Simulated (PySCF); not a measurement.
**Run report: C6H16Si, NMR shielding calculation**

C6H16Si, SMILES CC[SiH](CC)CC, computed with GIAO wB97X-D/pcSseg-1 NMR shielding, non-relativistic, IEF-PCM chloroform (PySCF 2.14.0).

The geometry comes from this level: PBE0-D3(BJ)/def2-SVP. Figures and captions count atoms from 1; the log counts them from 0 in places.

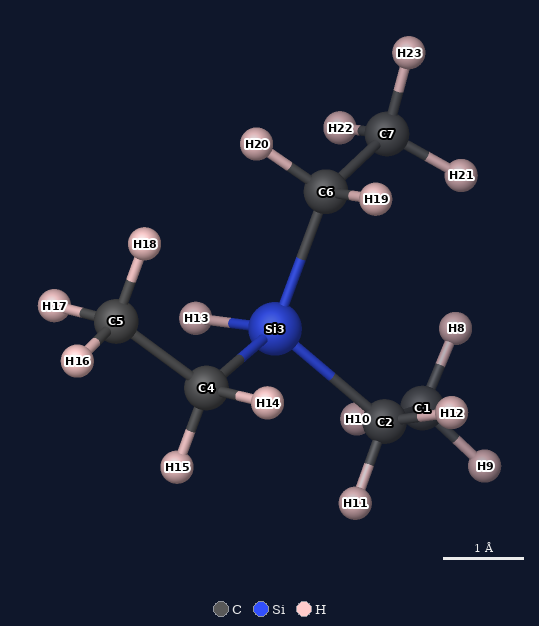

Fig. 1: The structure (ball-and-stick view, seen at a tilt; atoms are numbered from 1 in the order of the input). Bond lengths as drawn: C–C 1.53 Å, C–H 1.10 to 1.11 Å, C–Si 1.89 Å and H–Si 1.50 Å.

**Key numbers**

| quantity | value |
| --- | --- |
| outcome | converged |
| total energy | −527.668607 hartree |
| HOMO | −9.62 eV |
| LUMO | 3.13 eV |
| dipole moment | 0.79 D |
| isotropic shielding, C | 172.6 to 178.4 ppm |
| isotropic shielding, Si | 352.5 ppm |
| isotropic shielding, H | 27.6 to 31.0 ppm |
| hardware | 1 CPU thread, shared host |
| wall time | 26 s |
| peak memory | 1.2 GiB |

**The input**
```
{"job": {"xc": "wB97X-D", "basis": "pcSseg-1", "solvent": "chloroform", "kind": "nmr", "pop": false}, "charge": 0, "multiplicity": 1}
C      2.742073    -0.409661    -0.616064
C      1.636219    -0.794291     0.363163
Si    -0.131813    -0.374362    -0.169140
C     -1.343875    -1.447771     0.807746
C     -2.818534    -1.214461     0.491836
C     -0.553967     1.451509     0.090891
C      0.362867     2.459733    -0.596351
H      2.775449     0.675837    -0.796350
H      3.736979    -0.709360    -0.248474
H      2.594588    -0.892013    -1.595222
H      1.664933    -1.882496     0.549524
H      1.811092    -0.325544     1.348035
H     -0.275490    -0.687755    -1.634041
H     -1.149775    -1.281801     1.882919
H     -1.074675    -2.502391     0.619521
H     -3.474507    -1.891871     1.061635
H     -3.033180    -1.374689    -0.577064
H     -3.128617    -0.185227     0.732949
H     -0.576445     1.634741     1.180766
H     -1.594418     1.593372    -0.251747
H      1.388576     2.413581    -0.198318
H      0.427332     2.277316    -1.681212
H      0.010433     3.494587    -0.459624
```

The first line tells a small driver script what to run in PySCF; the rest is the geometry in Å.

Launched with:
```bash
OMP_NUM_THREADS=1 python <driver script> task.json out
```

**Output**
```
coarse grid: 18064 points
cycle   1  E = -527.5874123180  dE =  3.966e-01  |g| = 3.273e-01  |ddm| = 3.913e+00
cycle   2  E = -527.6055785210  dE = -1.817e-02  |g| = 2.260e-01  |ddm| = 4.439e-01
cycle   3  E = -527.6182512384  dE = -1.267e-02  |g| = 2.600e-02  |ddm| = 1.771e-01
cycle   4  E = -527.6184760879  dE = -2.248e-04  |g| = 3.393e-03  |ddm| = 4.432e-02
cycle   5  E = -527.6184793107  dE = -3.223e-06  |g| = 1.441e-03  |ddm| = 7.542e-03
final grid: 165128 points
cycle   6  E = -527.6685995371  dE = -2.430e-04  |g| = 4.843e-03  |ddm| = 4.385e-02
cycle   7  E = -527.6686044635  dE = -4.926e-06  |g| = 3.256e-03  |ddm| = 8.835e-03
cycle   8  E = -527.6686068392  dE = -2.376e-06  |g| = 4.792e-04  |ddm| = 2.423e-03
cycle   9  E = -527.6686069399  dE = -1.006e-07  |g| = 1.130e-04  |ddm| = 1.175e-03
cycle  10  E = -527.6686069436  dE = -3.755e-09  |g| = 3.563e-05  |ddm| = 2.202e-04
cycle  11  E = -527.6686069441  dE = -4.547e-10  |g| = 1.424e-05  |ddm| = 8.253e-05
```

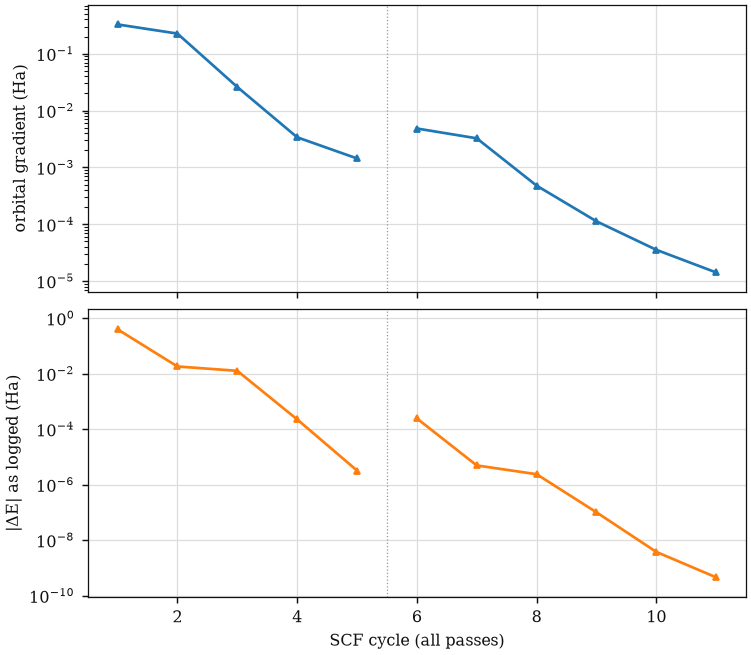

Fig. 2: Convergence of the self-consistent field: orbital gradient and size of the energy change against the SCF cycle. The dotted line marks the change from a coarse to the final integration grid. The first 5 cycles use a coarse grid, the final grid takes over at cycle 6, and the field converges after 11 cycles in all.

```
converged SCF energy = -527.6686069441

GIAO shielding tensors (ppm)
atom      isotropic    diamagn.    paramagn.     s11        s22        s33       span
  0 C      172.595     245.265     -72.670    165.272    167.352    185.160     19.888
  1 C      177.412     256.479     -79.067    171.218    176.105    184.911     13.693
  2 Si     352.487     883.912    -531.425    336.694    351.983    368.785     32.090
  3 C      177.425     256.497     -79.072    169.634    176.483    186.157     16.523
  4 C      174.705     245.140     -70.435    168.330    169.860    185.924     17.594
  5 C      178.412     256.612     -78.201    172.045    178.899    184.292     12.247
  6 C      173.879     245.903     -72.024    168.215    169.866    183.556     15.342
  7 H       30.273      30.612      -0.339     24.602     30.627     35.590     10.988
  8 H       30.113      27.369       2.744     24.955     27.284     38.099     13.144
  9 H       30.404      29.774       0.630     26.162     28.603     36.448     10.286
 10 H       30.957      33.115      -2.158     25.235     30.747     36.889     11.654
 11 H       30.882      33.967      -3.085     27.058     29.754     35.835      8.777
 12 H       27.649      32.868      -5.219     25.120     26.372     31.456      6.336
 13 H       31.042      33.717      -2.676     26.533     30.379     36.214      9.681
 14 H       30.936      32.741      -1.805     25.506     30.265     37.037     11.530
 15 H       30.157      26.929       3.228     24.887     27.391     38.194     13.307
 16 H       30.521      29.604       0.917     26.062     28.757     36.744     10.682
 17 H       30.531      30.398       0.134     25.208     30.456     35.930     10.723
 18 H       31.039      34.053      -3.014     26.476     30.285     36.356      9.880
 19 H       30.604      33.551      -2.947     24.593     30.677     36.542     11.949
 20 H       30.244      30.949      -0.705     25.119     29.954     35.658     10.539
 21 H       30.435      30.356       0.080     26.362     28.679     36.265      9.904
 22 H       30.056      27.941       2.115     24.706     27.477     37.986     13.280
```

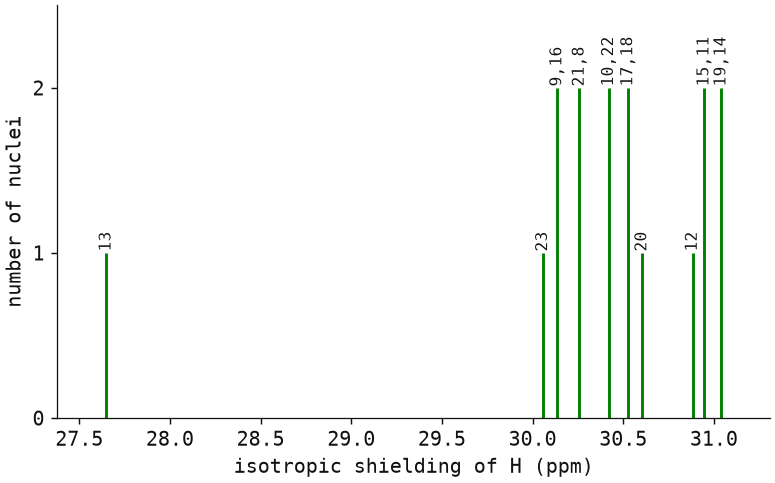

Fig. 3: Isotropic shieldings of the hydrogen nuclei in this fixed geometry, labelled by atom number; shielding grows to the right, so chemical shift grows to the left. The least shielded is H13 (27.6 ppm), the most shielded H14 (31.0 ppm).

Hardware: one thread of AMD EPYC 9B45. The machine was shared with other jobs.
